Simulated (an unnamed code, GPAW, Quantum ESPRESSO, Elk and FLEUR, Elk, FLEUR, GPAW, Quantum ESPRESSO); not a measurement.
# Nickel in 5 programs: moments and magnetic orders

Aim: run the same typed orders of Nickel in the unnamed code, GPAW, Quantum ESPRESSO, Elk and FLEUR, with one cell, functional, mesh and smearing, and see how far moments and energies hang on the program.

Main program and level: unnamed code, GPAW, Quantum ESPRESSO, Elk and FLEUR; PBE, collinear spins, no spin–orbit coupling, Fermi–Dirac smearing of 0.05 eV.

**1. The structure**

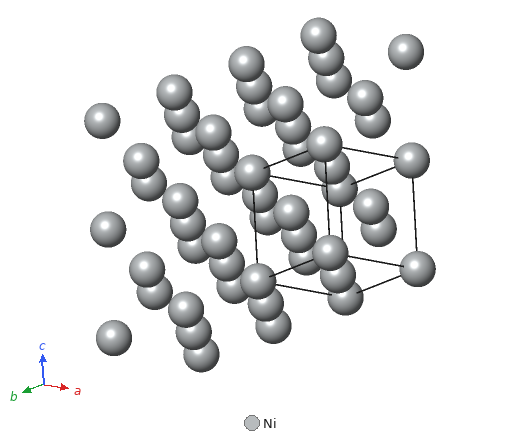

The starting structure, seen from a free direction (nickel light grey). 1×3×2 cells are drawn. This picture shows the conventional cell, with its axes. Some periodic images of atoms are drawn too.

Coordinates:

```cif
data_structure
_symmetry_space_group_name_H-M 'Fm-3m'
_symmetry_Int_Tables_number 225
_cell_length_a 3.5239
_cell_length_b 3.5239
_cell_length_c 3.5239
_cell_angle_alpha 90.000
_cell_angle_beta 90.000
_cell_angle_gamma 90.000
_cell_volume 43.76
loop_
_atom_site_label
_atom_site_type_symbol
_atom_site_symmetry_multiplicity
_atom_site_Wyckoff_symbol
_atom_site_fract_x
_atom_site_fract_y
_atom_site_fract_z
_atom_site_occupancy
Ni1 Ni 4 a 0.00000 0.00000 0.00000 1
```

**2. The unnamed code: the parallel start**

Plane waves with its own PAW files (soft_1), which freeze the core. Its search for a lower state at the end was switched off for all its runs here.

input.yaml

```yaml
crystal:
  lattice:
    - [0.0, 1.761935, 1.761935]
    - [1.761935, 0.0, 1.761935]
    - [1.761935, 1.761935, 0.0]
  atoms:
    - { symbol: Ni, position: [0.0, 0.0, 0.0], spin: 1.0 }
magnetization:
  spin_polarized: true
kpoints:
  mp_grid: { grid: [16, 16, 16] }
hamiltonian:
  xc: pbe
  pseudopotentials: { kind: paw, paw: { folder: soft_1 } }
scf:
  occupations: { method: fermi_dirac, width: 0.05 }
  lower_state_search: "off"
checkpoint:
  write: ground.run
  compress: false
  write_wavefunctions: false
  write_every: 100000
```

The run is started by

```console
$ dft run input.yaml --threads 4 --pin off --max-ram 8192MiB --backend cpu --events-out ev --progress --plain --runs-dir out
```

Numbers of over 12 decimals in the logs are rounded to 6 here.

Log:

```text
Engine: dft, x86_64-unknown-linux-gnu
Pseudopotentials: kind: paw
Pseudopotential: Ni, paw, valence charge 18, recommended cutoff 420 eV (normal), soft_1/Ni.paw
Functional definition: PBE
  parameter kappa = 0.804
  parameter beta = 0.066725
  exchange = pbe_x(kappa = kappa, mu = beta*pi^2/3)
  correlation = pbe_c(beta = beta)
Crystal: 1 atoms, lattice volume = 10.940 Å³
Basis set: ecut = 420 eV, 181 PW (Γ)
Bands: 14, of which v1, the nominal top of the filled ones, is band 9 counted from 1 (8 counted from 0)
Symmetry: 48 space group operations
Space group: Fm-3m (ITA 225), of the structure as read, at distance tolerance 2.2e-5 Å
Magnetic group: BNS 225.116 (UNI 1618), of the structure as read, at distance tolerance 2.2e-5 Å
k-points: 145 of 4096
Non-local potential: Ni, projectors of the file, l = 0: 3, l = 1: 2, l = 2: 3, l = 3: 1
PAW form: soft (Blöchl's): semilocal exchange-correlation on the pseudo side does not see the compensation charge
PAW one-centre angular grid: Ni, 590 points (default); XC on 64 Gauss nodes
Initial density: superposition of atomic densities (chi_scale 0.1, normalization cell)
Starting moments: Σ|m| = 1 μB on 1 of 1 site
Initial wavefunctions: pseudopotential atomic-orbital guess
Functional: x = pbe(κ = 0.804, μ = 0.219515), c = pbe(β = 0.066725)
iter 1 solved again at ethr=1.07e-4 eV; its pass at ethr=3.10e-3 eV (dr2=1.93e-2 eV) is discarded
SCF iter   1: F=—  HF=-5839.723187 eV  |F-HF|=—  |Δ(HF+E_count)|=         —  Δρ=3.14e-2 (↑1.80e-2 ↓3.14e-2)  dr2=1.93e-2  dr2_m=5.52e-2  M=0.697 μB ∫|m|=0.739 μB  β_m=0.30  ethr=1.07e-4  ⟨swp⟩=1.0  Hψ=24378  notcnv=0
[...]
iter 13 did not close the SCF: its close was put off for a magnetic moment that had not settled (scf_convergence_deferred on its scf_iter line)
SCF iter  13: F=-5839.731010 eV  HF=-5839.731010 eV  |F-HF|=1.37e-9  |Δ(HF+E_count)|=   6.89e-8  Δρ=8.99e-6 (↑8.99e-6 ↓4.00e-6)  dr2=1.95e-9  dr2_m=3.90e-9  M=0.606 μB ∫|m|=0.698 μB  β_m=0.95  ethr=4.87e-11  ⟨swp⟩=1.1  Hψ=11267  notcnv=0
SCF iter  14: F=-5839.731010 eV  HF=-5839.731010 eV  |F-HF|=5.64e-11  |Δ(HF+E_count)|=  9.28e-10  Δρ=2.07e-6 (↑2.07e-6 ↓1.23e-6)  dr2=1.85e-10  dr2_m=1.93e-10  M=0.606 μB ∫|m|=0.698 μB  ethr=1.09e-11  ⟨swp⟩=1.0  Hψ=11540  notcnv=0
SCF 1 converged in 14 iterations: F = -5839.731010 eV  dr2 = 1.85e-10
[...]
SCF converged after 14 iterations
Magnetization: 0.6064 μB (9.3032 up, 8.6968 down)
Absolute magnetization: 0.6993 μB (∫|ρ↑−ρ↓|, with the PAW one-centre terms)
Spin contamination: 0.0068 ħ² per cell (⟨S²⟩ above its minimum at these occupations)
Per-site moments (μB) at R_I (Å): [(0.645366, 1.027848)]
Free energy (F): -5839.731010 eV
Harris-Foulkes:  -5839.731010 eV  (|F-HF|=5.64e-11)
Internal energy: -5839.716867 eV  (E = F + TS)
E sigma→0 (E₀):  -5839.723939 eV
Entropy (-TS):   -0.014143 eV (-14.143 meV/atom)
Fermi energy:    17.836275 eV
--- Per-component energies (eV) ---
  E_band       = -290.364307
  E_kinetic    = 339.112400
  E_local      = -2745.919979  (includes V_loc(G=0)·N_el)
  E_nonlocal   = -117.584731
  E_hartree    = 1488.787762
  E_xc         = -112.812246
  E_vxc        = -145.551635  (∫ρ·V_xc dr)
  E_paw        = -1656.199737  (= ΣΔE_a)
  E_vpaw       = -597.995965  (= ΣTr[D̂ρ^β])
  E_aug_tail   = 0.001109  (compensation charges beyond the density's cutoff)
  E_ewald      = -3035.101444
  E_smearing   = -0.014143  (= −TS)
  E_closure    = 0.000000  (closes the sum)
  Σ components = -5839.731010   (vs F -5839.731010, Δ=0.00e0)
```

Run time: 2.6 s. Hardware: 4 threads of Intel Xeon Platinum 8488C (Sapphire Rapids), shared host; peak memory 0.29 GiB.

Site moment by atom:

```tsv
atom	site moment (μB)
Ni1	0.645
```

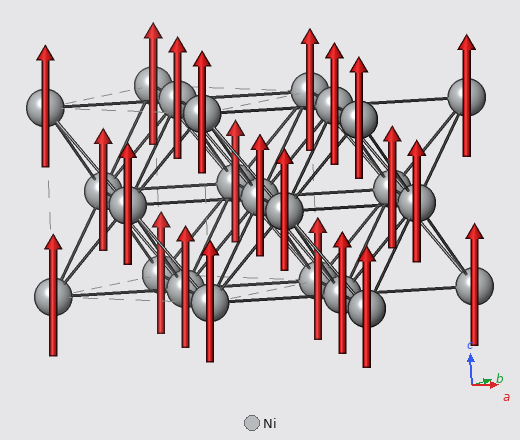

Site moment as arrows, the longest 0.645 μB. Up and down stand for the sign. Arrows give size and sign along the axis of quantisation, drawn up and down the page. 2×1×1 conventional cells are drawn. Some periodic images of atoms are drawn too.

The run ends ferromagnetic, with a net moment of 0.606 μB a cell.

**3. GPAW: the parallel start**

Plane waves with the program's own PAW setups, which fix its choice of frozen core and projectors.

order1.py

```python
import json
import numpy as np
from ase import Atoms
from ase.parallel import paropen, parprint
from gpaw import GPAW

atoms = Atoms(['Ni'],
    cell=[[0.0, 1.761935, 1.761935],
         [1.761935, 0.0, 1.761935],
         [1.761935, 1.761935, 0.0]],
    scaled_positions=[[0.0, 0.0, 0.0]],
    pbc=True,
    magmoms=[1.0])
atoms.calc = GPAW(mode={'name': 'pw', 'ecut': 550},
    xc='PBE',
    kpts={'size': (16, 16, 16), 'gamma': True},
    occupations={'name': 'fermi-dirac', 'width': 0.05},
    convergence={'density': 1e-05, 'energy': 1e-05},
    maxiter=200,
    symmetry={'tolerance': 1e-4},
    txt='order1.txt')
e = atoms.get_potential_energy(force_consistent=True)
res = {'free_energy': e, 'energy_sigma0': atoms.get_potential_energy(), 'fermi_energy': atoms.calc.get_fermi_level()}
res['moments'] = atoms.get_magnetic_moments().tolist()
res['total'] = atoms.get_magnetic_moment()
parprint('site moments (muB):', np.round(res['moments'], 3))
parprint(f"total moment: {res['total']:.3f} muB")
parprint(f'free energy: {e:.6f} eV')
atoms.calc.write('order1.gpw')
with paropen('results.json', 'w') as f:
    json.dump(res, f)
```

The run is started by

```console
$ OMP_NUM_THREADS=1 mpirun -n 4 gpaw python order1.py > order1.log
```

Log:

```text
site moments (muB): [0.647]
total moment: 0.608 muB
free energy: -7.292968 eV

--- order1.txt ---
Input parameters:
  mode=PW(ecut=550),
  convergence={'density': 1e-05, 'energy': 1e-05},
  kpts=MonkhorstPack(size=(16, 16, 16), gamma=True),
  maxiter=200,
  occupations=Occupations(name='fermi-dirac', width=0.05),
  symmetry=Symmetry(tolerance=0.0001),
  xc=XC(name='PBE')

Diagonalizing LCAO Hamiltonian
Converting LCAO to pw mode

       Ni

Atoms  # Å, Bohr magnetons
|   | symbol |        x |        y |        z |    initial magnetic moments |
|---|--------|----------|----------|----------|-----------------------------|
| 0 |     Ni | 0.000000 | 0.000000 | 0.000000 | ( 0.0000,  0.0000,  1.0000) |

Number of symmetries: 48

BZ-sampling:
  Number of BZ points: 4096
  Number of IBZ points: 145

  Monkhorst-Pack size: [16, 16, 16]
  Monkhorst-Pack shift: [0.03125, 0.03125, 0.03125]

Plane wave coefficients: 332
Cutoff: 550.0 eV

Spin-components: 2 (collinear spins)
Bands:           12
Projectors:      6
Spin-degeneracy: 1
Datatype:        complex128

Parallelization:
  kpt:    4
  domain: 1
  band:   1

Density:
  Valence electrons: 16.0
  Components: 2
  Grid points: [14 14 14]
  Charge: 0.0  # |e|

Potential:
  Grid points: [14 14 14]

[... setups left out ...]
Reference energy: -41367.998447  # eV

convergence criteria:
- Maximum integral of absolute [dens]ity change: 1e-05 electrons / valence electron
- Maximum [total energy] change in last 3 cyles: 1e-05 eV / valence electron
- Maximum integral of absolute [eigenst]ate change: 4e-08 eV^2 / valence electron
maximum number of iterations: 200

SCF iterations
[...]
|iter:   6|   -7.286062 | -4.76 | -2.53 |  +0.6058|
|iter:   7|   -7.286103 | -5.17 | -2.86 |  +0.6059|
|iter:   8|   -7.286106c| -6.78 | -3.55 |  +0.6067|
|iter:   9|   -7.286106c| -6.82 | -3.86 |  +0.6080|
|iter:  10|   -7.286105c| -8.31c| -4.63 |  +0.6080|
|iter:  11|   -7.286105c| -7.80c| -5.02c|  +0.6080|

Converged in 11 steps
Energy contributions relative to reference atoms: (reference = -41367.998447)

Energy contributions:
  Kinetic:           6.221239
  Coulomb:          -4.436789
  Zero:              0.088798
  External:          0.000000
  Xc:               -9.152490
  Entropy:          -0.013727
  Spinorbit:         0.000000
  ----------------------------
  Free energy:      -7.292968
  Extrapolated:     -7.286105

dipole moment: (-7.215960, -7.215960, -7.215960)  # |e|*Ang

Total magnetic moment: (0.000000, 0.000000, 0.607958)

Local magnetic moments
|        x |        y |        z |
|----------|----------|----------|
| 0.000000 | 0.000000 | 0.647108 |  # Ni   0

Fermi level: 8.510
Eigenvalues  # (at kpt = [0.000, 0.000, 0.000])
| band index |      eig [eV] | occ [0-1] |      eig [eV] | occ [0-1] |
|------------|---------------|-----------|---------------|-----------|
|          0 |       -55.458 |     1.000 |       -54.657 |     1.000 |
|          1 |       -55.458 |     1.000 |       -54.657 |     1.000 |
|          2 |       -55.458 |     1.000 |       -54.657 |     1.000 |
|          3 |        -0.666 |     1.000 |        -0.710 |     1.000 |
|          4 |         6.031 |     1.000 |         6.776 |     1.000 |
[...]
|          8 |         7.230 |     1.000 |         7.807 |     1.000 |
|          9 |        35.693 |     0.000 |        31.880 |     0.000 |
|         10 |        35.693 |     0.000 |        35.671 |     0.000 |
|         11 |        35.693 |     0.000 |        35.671 |     0.000 |

No gap
No difference between direct/indirect transitions
```

The run ends ferromagnetic, with a net moment of 0.608 μB a cell, as in the unnamed code.

**4. Quantum ESPRESSO: the parallel start**

Plane waves with published pseudopotentials, named in the input.

pw.in

```
&CONTROL
  calculation = 'scf'
  prefix = 'pwscf'
  outdir = './tmp'
  pseudo_dir = './pseudo'
  disk_io = 'nowf'
/
&SYSTEM
  ibrav = 0
  celldm(1) = 8
  nat = 1
  ntyp = 1
  ecutwfc = 40
  ecutrho = 280
  nbnd = 15
  occupations = 'smearing'
  smearing = 'fd'
  degauss = 0.00367493
  nspin = 2
  starting_magnetization(1) = 0.0556
/
&ELECTRONS
  conv_thr = 2d-09
  electron_maxstep = 150
  mixing_beta = 0.3
/
ATOMIC_SPECIES
Ni     58.6934 ni_pbe_v1.4.uspp.F.UPF
CELL_PARAMETERS alat
   0.0000000000000    0.4161968249241    0.4161968249241
   0.4161968249241    0.0000000000000    0.4161968249241
   0.4161968249241    0.4161968249241    0.0000000000000
ATOMIC_POSITIONS crystal
Ni      0.0000000000    0.0000000000    0.0000000000
K_POINTS automatic
16 16 16 0 0 0
```

The run is started by

```console
$ OMP_NUM_THREADS=1 mpirun -n 4 pw.x -nk 4 -in pw.in > pw.out
```

Log:

```text
Program PWSCF v.7.5 starts
     [... lines left out ...]
     number of atoms/cell      =            1
     [... lines left out ...]
     number of electrons       =        18.00
     number of Kohn-Sham states=           15
     kinetic-energy cutoff     =      40.0000  Ry
     charge density cutoff     =     280.0000  Ry
     scf convergence threshold =      2.0E-09
     [... lines left out ...]
     48 Sym. Ops., with inversion, found
     [... lines left out ...]
     number of k points=   145  Fermi-Dirac smearing, width (Ry)=  0.0037
     [... lines left out ...]
     iteration # 11     ecut=    40.00 Ry     beta= 0.30
     [... lines left out ...]
     Magnetic moment per site  (integrated on atomic sphere of radius R)
     atom   1 (R=0.243)  charge= 16.7040  magn=  0.6648
     [... lines left out ...]
     the Fermi energy is    17.7770 ev
!    total energy              =    -343.27815361 Ry
     estimated scf accuracy    <          1.6E-09 Ry
     smearing contrib. (-TS)   =      -0.00107582 Ry
     [... lines left out ...]
     total magnetization       =     0.62 Bohr mag/cell
     absolute magnetization    =     0.72 Bohr mag/cell
     convergence has been achieved in  11 iterations
   JOB DONE.
```

The run ends ferromagnetic, with a net moment of 0.623 μB a cell, +0.017 μB from the unnamed code.

**5. Parallel start in Elk**

An all-electron run has no pseudopotential and relaxes the core; its errors come from the basis and the angular cutoffs instead.

elk.in

```
tasks
  0

xctype
  20

rgkmax
  7.0

nempty
  12

swidth
  0.001837

reducebf
  0.5

epsengy
  1e-05

maxscl
  100

lmaxi
  3

spinpol
  .true.

sppath
  './'

avec
  0.00000000000 3.32957459939 3.32957459939
  3.32957459939 0.00000000000 3.32957459939
  3.32957459939 3.32957459939 0.00000000000

atoms
  1
  'Ni.in'
  1
  0.0000000000 0.0000000000 0.0000000000   0.000000 0.000000 -0.050000

ngridk
  16 16 16
```

The run is started by

```console
$ OMP_NUM_THREADS=2 elk
```

Log:

```text
Warning(gndstate): core states of species 1 leak from the muffin-tin :   0.4056360502E-03

--- INFO.OUT ---
┌─────────────────────────┐
│ Elk code version 11.2.3 │
└─────────────────────────┘

All units are atomic (Hartree, Bohr, etc.)

┌─────────────────────────────────────────────────┐
│ Ground-state run starting from atomic densities │
└─────────────────────────────────────────────────┘

Lattice vectors :
   0.000000000       3.329574599       3.329574599
   3.329574599       0.000000000       3.329574599
   3.329574599       3.329574599       0.000000000

Species : 1 (Ni)
 muffin-tin radius :    2.329364778
 atomic positions (lattice), magnetic fields (Cartesian) :
  1 :   0.00000000  0.00000000  0.00000000    0.00000000  0.00000000 -0.05000000

Total number of atoms per unit cell :    1
Total muffin-tin volume :    52.94209487
 ratio of muffin-tin to unit cell volume :   0.7171415360

Spin treatment :
 spin-polarised
 global magnetic field (Cartesian) :    0.000000000       0.000000000       0.000000000
 collinear magnetisation in z-direction

Number of Bravais lattice symmetries :   48
Number of crystal symmetries         :   48
Crystal has inversion symmetry
Real symmetric eigensolver will be used

k-point grid :     16    16    16
k-point offset :    0.000000000       0.000000000       0.000000000
k-point set is reduced with full crystal symmetry group
Total number of k-points :      145

Muffin-tin radius times maximum |G+k| :    7.000000000
 using average radius
Maximum |G+k| for APW functions       :    3.005111122
Maximum (1/2)|G+k|²                   :    4.515346427
Maximum |G| for potential and density :    12.00000000
Constant for pseudocharge density :    7
 order of it for each species :   14
[...]
[... earlier loops left out ...]

┌──────────────────┐
│ Loop number : 19 │
└──────────────────┘

Energies :
 Fermi                       :     0.279007
 sum of occupied eigenvalues :     -873.58402668645
 electron kinetic            :      1545.0816335529
 core electron kinetic       :      1386.5845311631
 Coulomb                     :     -3002.3078190568
 Coulomb potential           :     -2336.0402236512
 nuclear-nuclear             :     -269.89422819822
 electron-nuclear            :     -3139.6901589719
 Hartree                     :      407.27656811339
 Madelung                    :     -1834.2877072312
 xc potential                :     -82.615402190826
 xc effective B-field        :    -0.10034404518163E-01
 external B-field            :      0.000000
 exchange                    :     -62.261621362414
 correlation                 :     -1.340450
 electron entropic           :    -0.52504207831143E-03
 total energy                :     -1520.8287821211
 (external B-field energy excluded from total)

Density of states at Fermi energy :    46.73767465
 (states/Hartree/unit cell)

Estimated indirect band gap :   0.1798659920E-03
 from k-point 71 to k-point 41
Estimated direct band gap   :   0.1061197941E-02
 at k-point 71

Charges :
 core                        :    12.00000000
 valence                     :    16.00000000
 interstitial                :   0.7798741660
 muffin-tins (core leakage)
  species : 1 (Ni)
   atom 1                    :    27.22012583     (  0.4056360502E-03)
 total in muffin-tins        :    27.22012583
 total calculated charge     :    27.99906815
 total charge                :    28.00000000
 error                       :   0.9318467205E-03

Moments :
 interstitial                :  -0.2493752171E-01
 muffin-tins
  species : 1 (Ni)
   atom 1                    :   0.6302767594
 total in muffin-tins        :   0.6302767594
 total moment                :   0.6053392377

┌──────────────────────────────┐
│ Self-consistent loop stopped │
└──────────────────────────────┘

Warning : core states of species 1 leak from the muffin-tin :   0.4056360502E-03

Wrote STATE.OUT
```

The run ends ferromagnetic, with a net moment of 0.605 μB a cell, as in the unnamed code.

[end of part 1 of 2]

[Logs and program files are shortened in this print: banners, set-up blocks, solver, clock and traceback lines can be left out without a mark of their own.]

[Logs are printed without paths, hosts, clocks, repeated set-up lines and the standing remarks that a program may print on its own settings, such as how far it seeks lower states.]

[Hosts, paths, dates, database ids (printed as entryN), source tags and the programs' standing remarks are cut or masked in the printed files.]

[Where a cell is said to come from a database of computed structures, the database is the Materials Project.]
